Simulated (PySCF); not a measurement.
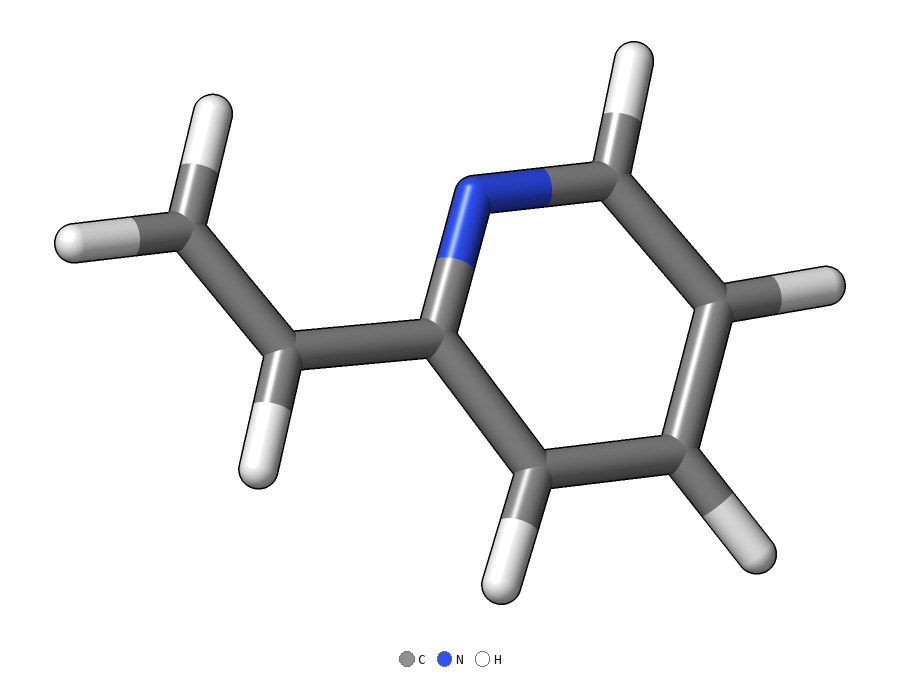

The geometry was computed by an optimisation with GFN2-xTB. No frequency run is at hand to confirm it as a minimum. Method: B3LYP/pcJ-1, gas phase (PySCF 2.14.0).

Predict the main results.

The species is C₇H₇N (`C=Cc1ccccn1`).
- dipole moment: 1.84 D
- HOMO energy (Kohn–Sham orbital): −6.62 eV
- LUMO energy (Kohn–Sham orbital): −1.47 eV
- HOMO–LUMO gap: 5.14 eV

Cost: the B3LYP/pcJ-1 indirect spin-spin coupling run behind this (15 atoms in its input) took 1.8 min of wall time on one thread (processor not recorded).
